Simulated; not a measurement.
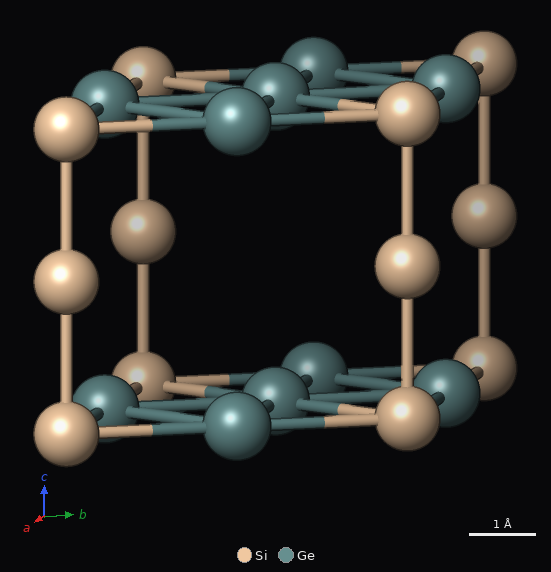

This is the input geometry for a relaxation of a crystal of Si₂Ge₃ (a generated structure, set up in P6/mmm). Style: ball-and-stick. Shown: the cell of the calculation, slightly off an axis.

Theory: DFT PBE, scalar-relativistic, plane waves, PAW; settings changed.

The input:
```yaml
crystal:
  lattice:
    - [5.4815746914, 0.0, 0.0]
    - [-2.7407873457, 4.7471829355, 0.0]
    - [0.0, 0.0, 4.716460597]
  atoms:
    - { symbol: Si, position: [0.0, 0.0, 0.0] }
    - { symbol: Si, position: [0.0, 0.0, 0.5] }
    - { symbol: Ge, position: [0.5, 0.0, 0.0] }
    - { symbol: Ge, position: [0.0, 0.5, 0.0] }
    - { symbol: Ge, position: [0.5, 0.5, 0.0] }
basis:
  ecutwfc: 420
  xc_grid: 2
kpoints:
  mp_grid: { grid: [12, 12, 8] }
hamiltonian:
  xc: pbe
scf:
  occupations: { method: gaussian, width: 0.05 }
output:
  forces: true
  eigenvalues: true
  stress: true
relax:
  adjacent_minimum: "off"
  f_tol: 0.01
  max_steps: 80
  cell: { stress_tol: 0.05 }
```

Run as
```bash
dft run input.yaml --threads 1 --pin off --max-ram 2560MiB --backend cpu --events-out ev --progress --plain --runs-dir out
```

Q: Predict the outcome.

A: After 2 accepted moves (3 points after the start) the energy has fallen by 0.5 meV per atom. All forces vanish by symmetry, so only the cell relaxes. Pressure: −0.10 GPa at the start and 0.02 GPa at the end. At 1 point the geometry stayed and the basis and grid were re-selected for the new cell (energy shift of less than 0.05 meV per atom at most each time). The atoms keep their places relative to the cell (all moves are under 0.005 Å). The drawn cell changes as follows: a = b 5.482 → 5.489 Å (+0.1 %), c 4.716 → 4.679 Å (−0.8 %); the volume changes by −0.5 %. Among the contacts that change: Si1–Si2 2.358 → 2.340 Å. The space group stays P6/mmm (No. 191).

Step by step:

| step | E − E(0), meV/atom | pressure, GPa | volume, Å³/atom | note |
| --- | --- | --- | --- | --- |
| 0 | 0.00 | -0.10 | 24.546 |  |
| 1 | -0.34 | -0.13 | 24.524 |  |
| 2 | -0.47 | 0.02 | 24.417 |  |
| 3 | -0.45 | 0.02 | 24.417 | same geometry, new basis |

Final geometry:

```
Si Ge
1.0
     5.48866    0.00000    0.00000
    -2.74433    4.75332    0.00000
     0.00000    0.00000    4.67946
Si Ge
2 3
Cartesian
  2.7443 4.7533 4.6795
  2.7443 4.7533 2.3397
  0.0000 4.7533 4.6795
  4.1165 2.3767 4.6795
  1.3722 2.3767 4.6795
```

Time and hardware: the run behind this (5 atoms in its input) took 58 s of wall time on one thread of Arm Neoverse V2, with a peak memory of 0.55 GiB. The host was shared, so the time is rough. The program was a development build.
